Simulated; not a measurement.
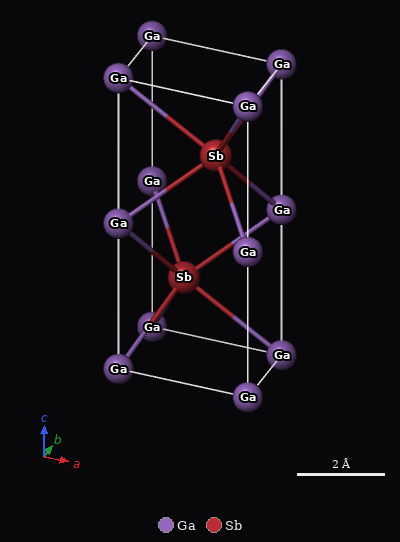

Fig. 1: The structure as given in the input (ball-and-stick view of the cell of the calculation, seen slightly off an axis). Near neighbours in the crystal (not all of them lie inside the picture): Ga has 6 Sb at 2.88 Å; Sb has 6 Ga at 2.88 Å.

**Single-point calculation, with input and output: GaSb**

GaSb (P6₃/mmc, 4 atoms in the cell), set up with DFT, PBE, plane waves, PAW.

The structure was built on a prototype by a generator. The geometry comes from this level: r2SCAN.

## Input file
```yaml
crystal:
  lattice:
    - [3.9814331323, 0.0, 0.0]
    - [-1.9907165661, 3.448022236, 0.0]
    - [0.0, 0.0, 6.9476513402]
  atoms:
    - { symbol: Ga, position: [0.0, 0.0, 0.0] }
    - { symbol: Ga, position: [0.0, 0.0, 0.5] }
    - { symbol: Sb, position: [0.3333333333, 0.6666666667, 0.25] }
    - { symbol: Sb, position: [0.6666666667, 0.3333333333, 0.75] }
kpoints:
  mp_grid: { grid: [6, 6, 4] }
hamiltonian:
  xc: pbe
scf:
  occupations: { method: fermi_dirac, width: 0.02 }
output:
  optics:
    e_range: [12, 0]
    de: 0.2
    sigma: 0.15
    scissors: 0
    scheme: fermi_dirac
    drude_damping: 0.1
    bands: scf
```

Command:
```bash
dft run input.yaml --threads 4 --pin off --max-ram 3686MiB --backend cpu --events-out ev --progress --plain --runs-dir out
```

## The program's output
```
Error: invalid value for `output.optics.e_range`: [12, 0] eV must be finite with min < max
```

## What the run reported

```json
{"quantity": "outcome", "value": "refused by the program"}
{"quantity": "space group (tolerance 0.01 Å)", "value": "P6₃/mmc (194)"}
{"quantity": "hardware", "value": "4 threads of Arm Neoverse N1, 60 GiB of memory available, shared host"}
```

## What went wrong

Some settings of this run were drawn to be unusual or wrong. The program refused the input: “invalid value for `output.optics.e_range`: [12, 0] eV must be finite with min < max”

The run behind this (4 atoms in its input) lasted 0.07 s of wall time on 4 threads of Arm Neoverse N1. The machine was shared with other jobs. The program was a development build.
